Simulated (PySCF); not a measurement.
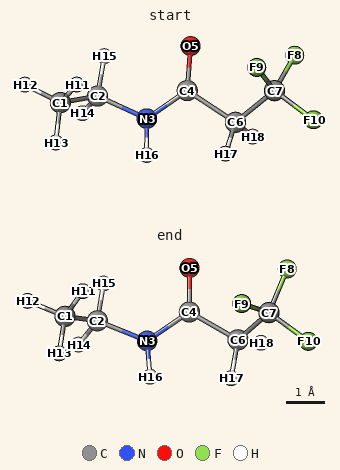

The structure of C$_{5}$H$_{8}$F$_{3}$NO before (top) and after (bottom) a relaxation, at one scale.

Style: ball-and-stick. Shown face on.

The start comes from GFN2-xTB. Its atoms were then displaced at random by about 0.01 Å.

All numbers below come from PBE0-D3(BJ)/def2-SVP geometry optimisation, gas phase (PySCF). 

Describe what moved and what it gained.

Answer. The largest move after the best rigid fit is that of F9, 0.60 Å. By element the largest moves are F 0.60 Å, H 0.52 Å, O 0.31 Å, C 0.23 Å, N 0.06 Å. Among the contacts that change: N3–C4 1.306 → 1.358 Å, C4–C6 1.570 → 1.522 Å, C1–H12 1.073 → 1.100 Å, C2–H14 1.082 → 1.103 Å. Among the angles between lasting bonds that change: H12–C1–H13 111.9° → 107.6°, C4–N3–H16 122.8° → 118.8°, N3–C4–O5 127.2° → 124.0°. Among other motions, groups turn about C4–C6 by about 25°. The energy falls by 0.227 eV in 32 geometry steps. Cost: 24 min on 1 thread of Intel(R) Xeon(R) Processor @ 2.50GHz, on a shared host.
